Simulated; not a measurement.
**Molecular dynamics of C2H7AlF2O (part 1 of 5)**

System: C2H7AlF2O.
Method: RKS B3LYP-D4/STO-3G.

It belongs to a series of runs on one base structure; here: dynamics from the highest image of the converged band.

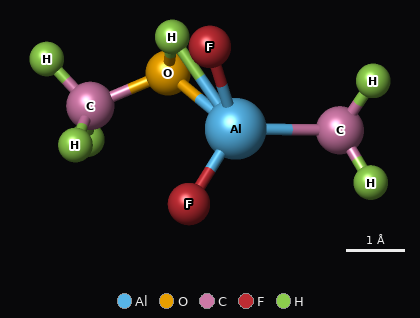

*The input geometry (ball-and-stick view, seen at a tilt). Sticks mark near contacts.*

Bond lengths as drawn: Al–C 1.91 Å, Al–F 1.63 to 1.76 Å, Al–H 1.93 Å, Al–O 1.86 Å, C–H 1.10 to 1.11 Å, C–O 1.47 Å and H–O 1.19 Å.

**The input**
```yaml
crystal:
  periodic: [false, false, false]
  atoms:
    - { symbol: Al, position_ang: [-0.700364, -0.373758, 0.126606] }
    - { symbol: O, position_ang: [0.90287, 0.569099, 0.231182] }
    - { symbol: C, position_ang: [0.886154, 1.906567, -0.375816] }
    - { symbol: C, position_ang: [-0.499287, -2.24622, -0.162174] }
    - { symbol: F, position_ang: [-1.787864, 0.57457, -0.640815] }
    - { symbol: H, position_ang: [0.44551, 0.619645, 1.326555] }
    - { symbol: F, position_ang: [-0.562368, 0.138079, 1.80494] }
    - { symbol: H, position_ang: [-0.143875, 2.322305, -0.450777] }
    - { symbol: H, position_ang: [1.513255, 2.602771, 0.215812] }
    - { symbol: H, position_ang: [1.305772, 1.845717, -1.39988] }
    - { symbol: H, position_ang: [-0.391475, -2.802061, 0.778667] }
    - { symbol: H, position_ang: [-1.357916, -2.68131, -0.689732] }
    - { symbol: H, position_ang: [0.389486, -2.475605, -0.764764] }
basis:
  gaussian: { orbitals: STO-3G }
hamiltonian:
  xc: b3lyp
  dispersion: d4
md:
  timestep: 0.5
  n_steps: 200
  ensemble: nve
  temperature: 300.0
  initial_velocities: maxwell_boltzmann
  seed: 3336
```

Launched with:
```bash
dft run input.yaml --threads 1 --pin off --max-ram 2048MiB --backend cpu --events-out ev --progress --plain --runs-dir out
```

**Output**
```
Engine: dft, aarch64-unknown-linux-gnu
Functional definition: B3LYP
  parameter a0 = 0.2
  parameter ax = 0.72
  parameter ac = 0.81
  exchange = (1 - a0 - ax)*slater_x + ax*b88_x + a0*exact_x
  correlation = (1 - ac)*vwn_rpa_c + ac*lyp_c
594 factors; integrals over basis functions are off by at most 2.3e-5 eV
mean field evaluation 1: about -16054.1950 eV, gradient 2.7e1 eV
mean field evaluation 2: about -16054.2659 eV, gradient 2.9e1 eV
mean field evaluation 4: about -16056.7788 eV, gradient 9.0e-1 eV
mean field evaluation 8: about -16056.7221 eV, gradient 4.9e-2 eV
mean field -16056.72209633 eV, -590.0736534031 hartree, gradient 5.0e-5 eV, S^2 0.000000; 0 other end points of the search recorded, 0 dependent functions left out
the calculation of the forces begins
reference -16056.72229906 eV, -590.0736608534 hartree; 29, 29 occupied and 12, 12 virtual orbitals, 594 factors
md step     0: t =     0.00 fs  T =   300.0 K  F+E_penalty+E_count = -16057.08815338 eV  E_kin = 0.426558 eV  conserved = -16056.66159539 eV  (22 SCF iters)
these checks for a lower state are left out or cut short: starts, cluster_reference, orbital_swaps, neighbouring_geometries, increment
594 factors; integrals over basis functions are off by at most 2.2e-5 eV
mean field evaluation 16: about -16056.7736 eV, gradient 2.7e-3 eV
mean field -16056.71514300 eV, -590.0733978728 hartree, gradient 2.3e-5 eV, S^2 0.000000; 0 other end points of the search recorded, 0 dependent functions left out
the calculation of the forces begins
reference -16056.71534581 eV, -590.0734053259 hartree; 29, 29 occupied and 12, 12 virtual orbitals, 594 factors
md step     1: t =     0.50 fs  T =   295.3 K  F+E_penalty+E_count = -16057.08141654 eV  E_kin = 0.419876 eV  conserved = -16056.66154075 eV  (26 SCF iters)
[... from here on the SCF iterations and repeated set-up lines of each step are left out, up to the last step ...]
md step     2: t =     1.00 fs  T =   281.9 K  F+E_penalty+E_count = -16057.06217005 eV  E_kin = 0.400800 eV  conserved = -16056.66137038 eV  (26 SCF iters)
md step     3: t =     1.50 fs  T =   261.6 K  F+E_penalty+E_count = -16057.03313202 eV  E_kin = 0.372006 eV  conserved = -16056.66112614 eV  (26 SCF iters)
md step     4: t =     2.00 fs  T =   237.2 K  F+E_penalty+E_count = -16056.99817973 eV  E_kin = 0.337314 eV  conserved = -16056.66086584 eV  (25 SCF iters)
md step     5: t =     2.50 fs  T =   211.6 K  F+E_penalty+E_count = -16056.96144552 eV  E_kin = 0.300803 eV  conserved = -16056.66064292 eV  (25 SCF iters)
md step     6: t =     3.00 fs  T =   187.1 K  F+E_penalty+E_count = -16056.92647969 eV  E_kin = 0.265991 eV  conserved = -16056.66048901 eV  (26 SCF iters)
md step     7: t =     3.50 fs  T =   165.5 K  F+E_penalty+E_count = -16056.89575021 eV  E_kin = 0.235343 eV  conserved = -16056.66040696 eV  (26 SCF iters)
md step     8: t =     4.00 fs  T =   147.8 K  F+E_penalty+E_count = -16056.87058925 eV  E_kin = 0.210213 eV  conserved = -16056.66037664 eV  (26 SCF iters)
md step     9: t =     4.50 fs  T =   134.4 K  F+E_penalty+E_count = -16056.85150257 eV  E_kin = 0.191134 eV  conserved = -16056.66036843 eV  (20 SCF iters)
md step    10: t =     5.00 fs  T =   125.4 K  F+E_penalty+E_count = -16056.83863125 eV  E_kin = 0.178273 eV  conserved = -16056.66035812 eV  (20 SCF iters)
md step    11: t =     5.50 fs  T =   120.8 K  F+E_penalty+E_count = -16056.83213458 eV  E_kin = 0.171798 eV  conserved = -16056.66033685 eV  (20 SCF iters)
md step    12: t =     6.00 fs  T =   121.0 K  F+E_penalty+E_count = -16056.83233423 eV  E_kin = 0.172020 eV  conserved = -16056.66031386 eV  (19 SCF iters)
md step    13: t =     6.50 fs  T =   126.1 K  F+E_penalty+E_count = -16056.83957193 eV  E_kin = 0.179260 eV  conserved = -16056.66031197 eV  (20 SCF iters)
md step    14: t =     7.00 fs  T =   136.1 K  F+E_penalty+E_count = -16056.85385211 eV  E_kin = 0.193495 eV  conserved = -16056.66035753 eV  (20 SCF iters)
md step    15: t =     7.50 fs  T =   150.5 K  F+E_penalty+E_count = -16056.87443322 eV  E_kin = 0.213967 eV  conserved = -16056.66046669 eV  (20 SCF iters)
md step    16: t =     8.00 fs  T =   168.0 K  F+E_penalty+E_count = -16056.89957617 eV  E_kin = 0.238941 eV  conserved = -16056.66063530 eV  (26 SCF iters)
md step    17: t =     8.50 fs  T =   186.9 K  F+E_penalty+E_count = -16056.92661073 eV  E_kin = 0.265774 eV  conserved = -16056.66083647 eV  (26 SCF iters)
md step    18: t =     9.00 fs  T =   204.9 K  F+E_penalty+E_count = -16056.95235667 eV  E_kin = 0.291329 eV  conserved = -16056.66102801 eV  (22 SCF iters)
md step    19: t =     9.50 fs  T =   219.9 K  F+E_penalty+E_count = -16056.97378245 eV  E_kin = 0.312615 eV  conserved = -16056.66116729 eV  (26 SCF iters)
md step    20: t =    10.00 fs  T =   230.3 K  F+E_penalty+E_count = -16056.98867357 eV  E_kin = 0.327447 eV  conserved = -16056.66122631 eV  (26 SCF iters)
md step    21: t =    10.50 fs  T =   235.5 K  F+E_penalty+E_count = -16056.99607320 eV  E_kin = 0.334872 eV  conserved = -16056.66120166 eV  (25 SCF iters)
md step    22: t =    11.00 fs  T =   235.8 K  F+E_penalty+E_count = -16056.99634126 eV  E_kin = 0.335226 eV  conserved = -16056.66111502 eV  (25 SCF iters)
md step    23: t =    11.50 fs  T =   232.0 K  F+E_penalty+E_count = -16056.99082333 eV  E_kin = 0.329819 eV  conserved = -16056.66100412 eV  (25 SCF iters)
md step    24: t =    12.00 fs  T =   225.3 K  F+E_penalty+E_count = -16056.98126734 eV  E_kin = 0.320360 eV  conserved = -16056.66090730 eV  (25 SCF iters)
md step    25: t =    12.50 fs  T =   216.9 K  F+E_penalty+E_count = -16056.96922241 eV  E_kin = 0.308373 eV  conserved = -16056.66084961 eV  (25 SCF iters)
md step    26: t =    13.00 fs  T =   207.3 K  F+E_penalty+E_count = -16056.95564782 eV  E_kin = 0.294815 eV  conserved = -16056.66083313 eV  (25 SCF iters)
md step    27: t =    13.50 fs  T =   196.9 K  F+E_penalty+E_count = -16056.94086988 eV  E_kin = 0.280031 eV  conserved = -16056.66083873 eV  (25 SCF iters)
md step    28: t =    14.00 fs  T =   185.7 K  F+E_penalty+E_count = -16056.92486656 eV  E_kin = 0.264030 eV  conserved = -16056.66083650 eV  (25 SCF iters)
md step    29: t =    14.50 fs  T =   173.7 K  F+E_penalty+E_count = -16056.90772652 eV  E_kin = 0.246928 eV  conserved = -16056.66079897 eV  (25 SCF iters)
md step    30: t =    15.00 fs  T =   161.3 K  F+E_penalty+E_count = -16056.89007273 eV  E_kin = 0.229359 eV  conserved = -16056.66071325 eV  (26 SCF iters)
md step    31: t =    15.50 fs  T =   149.6 K  F+E_penalty+E_count = -16056.87326608 eV  E_kin = 0.212679 eV  conserved = -16056.66058663 eV  (26 SCF iters)
md step    32: t =    16.00 fs  T =   139.9 K  F+E_penalty+E_count = -16056.85929605 eV  E_kin = 0.198851 eV  conserved = -16056.66044500 eV  (26 SCF iters)
md step    33: t =    16.50 fs  T =   133.7 K  F+E_penalty+E_count = -16056.85037767 eV  E_kin = 0.190052 eV  conserved = -16056.66032529 eV  (26 SCF iters)
md step    34: t =    17.00 fs  T =   132.3 K  F+E_penalty+E_count = -16056.84837566 eV  E_kin = 0.188112 eV  conserved = -16056.66026346 eV  (26 SCF iters)
md step    35: t =    17.50 fs  T =   136.4 K  F+E_penalty+E_count = -16056.85424296 eV  E_kin = 0.193961 eV  conserved = -16056.66028235 eV  (20 SCF iters)
md step    36: t =    18.00 fs  T =   145.8 K  F+E_penalty+E_count = -16056.86766299 eV  E_kin = 0.207279 eV  conserved = -16056.66038400 eV  (23 SCF iters)
md step    37: t =    18.50 fs  T =   159.3 K  F+E_penalty+E_count = -16056.88701715 eV  E_kin = 0.226468 eV  conserved = -16056.66054909 eV  (20 SCF iters)
md step    38: t =    19.00 fs  T =   175.1 K  F+E_penalty+E_count = -16056.90968747 eV  E_kin = 0.248944 eV  conserved = -16056.66074332 eV  (26 SCF iters)
md step    39: t =    19.50 fs  T =   191.1 K  F+E_penalty+E_count = -16056.93259504 eV  E_kin = 0.271667 eV  conserved = -16056.66092807 eV  (26 SCF iters)
md step    40: t =    20.00 fs  T =   205.2 K  F+E_penalty+E_count = -16056.95280948 eV  E_kin = 0.291738 eV  conserved = -16056.66107126 eV  (26 SCF iters)
md step    41: t =    20.50 fs  T =   215.8 K  F+E_penalty+E_count = -16056.96805715 eV  E_kin = 0.306902 eV  conserved = -16056.66115515 eV  (26 SCF iters)
md step    42: t =    21.00 fs  T =   222.1 K  F+E_penalty+E_count = -16056.97700101 eV  E_kin = 0.315822 eV  conserved = -16056.66117950 eV  (26 SCF iters)
md step    43: t =    21.50 fs  T =   223.7 K  F+E_penalty+E_count = -16056.97924514 eV  E_kin = 0.318086 eV  conserved = -16056.66115899 eV  (26 SCF iters)
md step    44: t =    22.00 fs  T =   220.8 K  F+E_penalty+E_count = -16056.97511204 eV  E_kin = 0.313998 eV  conserved = -16056.66111379 eV  (26 SCF iters)
md step    45: t =    22.50 fs  T =   214.0 K  F+E_penalty+E_count = -16056.96532662 eV  E_kin = 0.304267 eV  conserved = -16056.66106000 eV  (26 SCF iters)
md step    46: t =    23.00 fs  T =   203.8 K  F+E_penalty+E_count = -16056.95076094 eV  E_kin = 0.289759 eV  conserved = -16056.66100217 eV  (26 SCF iters)
md step    47: t =    23.50 fs  T =   190.9 K  F+E_penalty+E_count = -16056.93235134 eV  E_kin = 0.271416 eV  conserved = -16056.66093513 eV  (26 SCF iters)
md step    48: t =    24.00 fs  T =   176.1 K  F+E_penalty+E_count = -16056.91118561 eV  E_kin = 0.250339 eV  conserved = -16056.66084688 eV  (26 SCF iters)
md step    49: t =    24.50 fs  T =   160.3 K  F+E_penalty+E_count = -16056.88867499 eV  E_kin = 0.227944 eV  conserved = -16056.66073071 eV  (26 SCF iters)
md step    50: t =    25.00 fs  T =   144.9 K  F+E_penalty+E_count = -16056.86665421 eV  E_kin = 0.206062 eV  conserved = -16056.66059232 eV  (26 SCF iters)
md step    51: t =    25.50 fs  T =   131.4 K  F+E_penalty+E_count = -16056.84729103 eV  E_kin = 0.186839 eV  conserved = -16056.66045214 eV  (26 SCF iters)
md step    52: t =    26.00 fs  T =   121.3 K  F+E_penalty+E_count = -16056.83276896 eV  E_kin = 0.172429 eV  conserved = -16056.66034045 eV  (26 SCF iters)
md step    53: t =    26.50 fs  T =   115.7 K  F+E_penalty+E_count = -16056.82482048 eV  E_kin = 0.164534 eV  conserved = -16056.66028622 eV  (26 SCF iters)
md step    54: t =    27.00 fs  T =   115.3 K  F+E_penalty+E_count = -16056.82427857 eV  E_kin = 0.163973 eV  conserved = -16056.66030541 eV  (20 SCF iters)
md step    55: t =    27.50 fs  T =   119.9 K  F+E_penalty+E_count = -16056.83082914 eV  E_kin = 0.170435 eV  conserved = -16056.66039369 eV  (23 SCF iters)
md step    56: t =    28.00 fs  T =   128.4 K  F+E_penalty+E_count = -16056.84307460 eV  E_kin = 0.182547 eV  conserved = -16056.66052809 eV  (20 SCF iters)
md step    57: t =    28.50 fs  T =   139.4 K  F+E_penalty+E_count = -16056.85888646 eV  E_kin = 0.198210 eV  conserved = -16056.66067629 eV  (20 SCF iters)
md step    58: t =    29.00 fs  T =   151.3 K  F+E_penalty+E_count = -16056.87590965 eV  E_kin = 0.215102 eV  conserved = -16056.66080759 eV  (20 SCF iters)
md step    59: t =    29.50 fs  T =   162.6 K  F+E_penalty+E_count = -16056.89204257 eV  E_kin = 0.231140 eV  conserved = -16056.66090245 eV  (20 SCF iters)
md step    60: t =    30.00 fs  T =   172.2 K  F+E_penalty+E_count = -16056.90575266 eV  E_kin = 0.244797 eV  conserved = -16056.66095534 eV  (20 SCF iters)
md step    61: t =    30.50 fs  T =   179.5 K  F+E_penalty+E_count = -16056.91617270 eV  E_kin = 0.255200 eV  conserved = -16056.66097303 eV  (26 SCF iters)
md step    62: t =    31.00 fs  T =   184.3 K  F+E_penalty+E_count = -16056.92300252 eV  E_kin = 0.262033 eV  conserved = -16056.66096955 eV  (26 SCF iters)
md step    63: t =    31.50 fs  T =   186.6 K  F+E_penalty+E_count = -16056.92629524 eV  E_kin = 0.265336 eV  conserved = -16056.66095962 eV  (26 SCF iters)
md step    64: t =    32.00 fs  T =   186.6 K  F+E_penalty+E_count = -16056.92623062 eV  E_kin = 0.265278 eV  conserved = -16056.66095272 eV  (25 SCF iters)
md step    65: t =    32.50 fs  T =   184.3 K  F+E_penalty+E_count = -16056.92296755 eV  E_kin = 0.262018 eV  conserved = -16056.66094921 eV  (25 SCF iters)
md step    66: t =    33.00 fs  T =   179.8 K  F+E_penalty+E_count = -16056.91663102 eV  E_kin = 0.255690 eV  conserved = -16056.66094142 eV  (25 SCF iters)
md step    67: t =    33.50 fs  T =   173.4 K  F+E_penalty+E_count = -16056.90742707 eV  E_kin = 0.246510 eV  conserved = -16056.66091755 eV  (25 SCF iters)
md step    68: t =    34.00 fs  T =   165.2 K  F+E_penalty+E_count = -16056.89582173 eV  E_kin = 0.234955 eV  conserved = -16056.66086708 eV  (26 SCF iters)
md step    69: t =    34.50 fs  T =   156.1 K  F+E_penalty+E_count = -16056.88268677 eV  E_kin = 0.221898 eV  conserved = -16056.66078885 eV  (26 SCF iters)
md step    70: t =    35.00 fs  T =   146.7 K  F+E_penalty+E_count = -16056.86930978 eV  E_kin = 0.208616 eV  conserved = -16056.66069385 eV  (26 SCF iters)
md step    71: t =    35.50 fs  T =   138.3 K  F+E_penalty+E_count = -16056.85721982 eV  E_kin = 0.196617 eV  conserved = -16056.66060291 eV  (26 SCF iters)
md step    72: t =    36.00 fs  T =   131.7 K  F+E_penalty+E_count = -16056.84785978 eV  E_kin = 0.187320 eV  conserved = -16056.66053990 eV  (26 SCF iters)
md step    73: t =    36.50 fs  T =   127.8 K  F+E_penalty+E_count = -16056.84221784 eV  E_kin = 0.181696 eV  conserved = -16056.66052141 eV  (26 SCF iters)
md step    74: t =    37.00 fs  T =   126.6 K  F+E_penalty+E_count = -16056.84057691 eV  E_kin = 0.180029 eV  conserved = -16056.66054809 eV  (23 SCF iters)
md step    75: t =    37.50 fs  T =   127.9 K  F+E_penalty+E_count = -16056.84250820 eV  E_kin = 0.181905 eV  conserved = -16056.66060344 eV  (26 SCF iters)
md step    76: t =    38.00 fs  T =   131.1 K  F+E_penalty+E_count = -16056.84712656 eV  E_kin = 0.186464 eV  conserved = -16056.66066225 eV  (26 SCF iters)
md step    77: t =    38.50 fs  T =   135.6 K  F+E_penalty+E_count = -16056.85349122 eV  E_kin = 0.192790 eV  conserved = -16056.66070091 eV  (26 SCF iters)
md step    78: t =    39.00 fs  T =   140.8 K  F+E_penalty+E_count = -16056.86097183 eV  E_kin = 0.200263 eV  conserved = -16056.66070924 eV  (26 SCF iters)
md step    79: t =    39.50 fs  T =   146.8 K  F+E_penalty+E_count = -16056.86941157 eV  E_kin = 0.208717 eV  conserved = -16056.66069424 eV  (25 SCF iters)
md step    80: t =    40.00 fs  T =   153.6 K  F+E_penalty+E_count = -16056.87902389 eV  E_kin = 0.218347 eV  conserved = -16056.66067686 eV  (25 SCF iters)
md step    81: t =    40.50 fs  T =   161.3 K  F+E_penalty+E_count = -16056.89007480 eV  E_kin = 0.229393 eV  conserved = -16056.66068133 eV  (25 SCF iters)
md step    82: t =    41.00 fs  T =   170.0 K  F+E_penalty+E_count = -16056.90249742 eV  E_kin = 0.241771 eV  conserved = -16056.66072653 eV  (25 SCF iters)
md step    83: t =    41.50 fs  T =   179.2 K  F+E_penalty+E_count = -16056.91559966 eV  E_kin = 0.254783 eV  conserved = -16056.66081620 eV  (25 SCF iters)
md step    84: t =    42.00 fs  T =   187.8 K  F+E_penalty+E_count = -16056.92800206 eV  E_kin = 0.267066 eV  conserved = -16056.66093640 eV  (25 SCF iters)
md step    85: t =    42.50 fs  T =   194.7 K  F+E_penalty+E_count = -16056.93785152 eV  E_kin = 0.276793 eV  conserved = -16056.66105886 eV  (25 SCF iters)
md step    86: t =    43.00 fs  T =   198.4 K  F+E_penalty+E_count = -16056.94326036 eV  E_kin = 0.282111 eV  conserved = -16056.66114940 eV  (26 SCF iters)
md step    87: t =    43.50 fs  T =   198.1 K  F+E_penalty+E_count = -16056.94283763 eV  E_kin = 0.281659 eV  conserved = -16056.66117913 eV  (26 SCF iters)
md step    88: t =    44.00 fs  T =   193.4 K  F+E_penalty+E_count = -16056.93613902 eV  E_kin = 0.275004 eV  conserved = -16056.66113455 eV  (26 SCF iters)
md step    89: t =    44.50 fs  T =   184.9 K  F+E_penalty+E_count = -16056.92387595 eV  E_kin = 0.262853 eV  conserved = -16056.66102342 eV  (26 SCF iters)
md step    90: t =    45.00 fs  T =   173.7 K  F+E_penalty+E_count = -16056.90779046 eV  E_kin = 0.246916 eV  conserved = -16056.66087425 eV  (26 SCF iters)
md step    91: t =    45.50 fs  T =   161.4 K  F+E_penalty+E_count = -16056.89020762 eV  E_kin = 0.229480 eV  conserved = -16056.66072777 eV  (26 SCF iters)
md step    92: t =    46.00 fs  T =   149.6 K  F+E_penalty+E_count = -16056.87340009 eV  E_kin = 0.212778 eV  conserved = -16056.66062248 eV  (24 SCF iters)
md step    93: t =    46.50 fs  T =   139.5 K  F+E_penalty+E_count = -16056.85899151 eV  E_kin = 0.198412 eV  conserved = -16056.66057929 eV  (27 SCF iters)
md step    94: t =    47.00 fs  T =   131.5 K  F+E_penalty+E_count = -16056.84763365 eV  E_kin = 0.187040 eV  conserved = -16056.66059338 eV  (27 SCF iters)
md step    95: t =    47.50 fs  T =   125.5 K  F+E_penalty+E_count = -16056.83908333 eV  E_kin = 0.178446 eV  conserved = -16056.66063715 eV  (27 SCF iters)
md step    96: t =    48.00 fs  T =   120.9 K  F+E_penalty+E_count = -16056.83262810 eV  E_kin = 0.171954 eV  conserved = -16056.66067444 eV  (27 SCF iters)
md step    97: t =    48.50 fs  T =   117.4 K  F+E_penalty+E_count = -16056.82764775 eV  E_kin = 0.166971 eV  conserved = -16056.66067714 eV  (20 SCF iters, 3 dispersion substeps)
md step    98: t =    49.00 fs  T =   114.9 K  F+E_penalty+E_count = -16056.82405079 eV  E_kin = 0.163413 eV  conserved = -16056.66063797 eV  (20 SCF iters, 3 dispersion substeps)
md step    99: t =    49.50 fs  T =   113.8 K  F+E_penalty+E_count = -16056.82239500 eV  E_kin = 0.161823 eV  conserved = -16056.66057241 eV  (20 SCF iters, 3 dispersion substeps)
md step   100: t =    50.00 fs  T =   114.7 K  F+E_penalty+E_count = -16056.82365179 eV  E_kin = 0.163140 eV  conserved = -16056.66051176 eV  (20 SCF iters, 3 dispersion substeps)
md step   101: t =    50.50 fs  T =   118.3 K  F+E_penalty+E_count = -16056.82872513 eV  E_kin = 0.168236 eV  conserved = -16056.66048947 eV  (20 SCF iters, 3 dispersion substeps)
md step   102: t =    51.00 fs  T =   124.8 K  F+E_penalty+E_count = -16056.83793631 eV  E_kin = 0.177410 eV  conserved = -16056.66052665 eV  (20 SCF iters, 3 dispersion substeps)
md step   103: t =    51.50 fs  T =   133.7 K  F+E_penalty+E_count = -16056.85069960 eV  E_kin = 0.190077 eV  conserved = -16056.66062240 eV  (20 SCF iters, 3 dispersion substeps)
md step   104: t =    52.00 fs  T =   144.0 K  F+E_penalty+E_count = -16056.86553724 eV  E_kin = 0.204784 eV  conserved = -16056.66075322 eV  (26 SCF iters, 3 dispersion substeps)
md step   105: t =    52.50 fs  T =   154.4 K  F+E_penalty+E_count = -16056.88044445 eV  E_kin = 0.219563 eV  conserved = -16056.66088125 eV  (26 SCF iters, 3 dispersion substeps)
md step   106: t =    53.00 fs  T =   163.5 K  F+E_penalty+E_count = -16056.89347711 eV  E_kin = 0.232509 eV  conserved = -16056.66096859 eV  (26 SCF iters, 3 dispersion substeps)
md step   107: t =    53.50 fs  T =   170.4 K  F+E_penalty+E_count = -16056.90334399 eV  E_kin = 0.242355 eV  conserved = -16056.66098912 eV  (26 SCF iters, 3 dispersion substeps)
md step   108: t =    54.00 fs  T =   175.0 K  F+E_penalty+E_count = -16056.90979236 eV  E_kin = 0.248851 eV  conserved = -16056.66094163 eV  (26 SCF iters, 3 dispersion substeps)
md step   109: t =    54.50 fs  T =   177.8 K  F+E_penalty+E_count = -16056.91362562 eV  E_kin = 0.252776 eV  conserved = -16056.66084931 eV  (26 SCF iters, 3 dispersion substeps)
md step   110: t =    55.00 fs  T =   179.8 K  F+E_penalty+E_count = -16056.91633460 eV  E_kin = 0.255581 eV  conserved = -16056.66075322 eV  (26 SCF iters, 3 dispersion substeps)
md step   111: t =    55.50 fs  T =   182.0 K  F+E_penalty+E_count = -16056.91945347 eV  E_kin = 0.258756 eV  conserved = -16056.66069723 eV  (26 SCF iters, 3 dispersion substeps)
```

Run time: the B3LYP-D4/STO-3G dynamics run behind this (13 atoms in its input) took 10 min of wall time on one thread of Arm Neoverse V1, with a peak memory of 0.11 GiB. The host was shared with other jobs. The program was a development build.
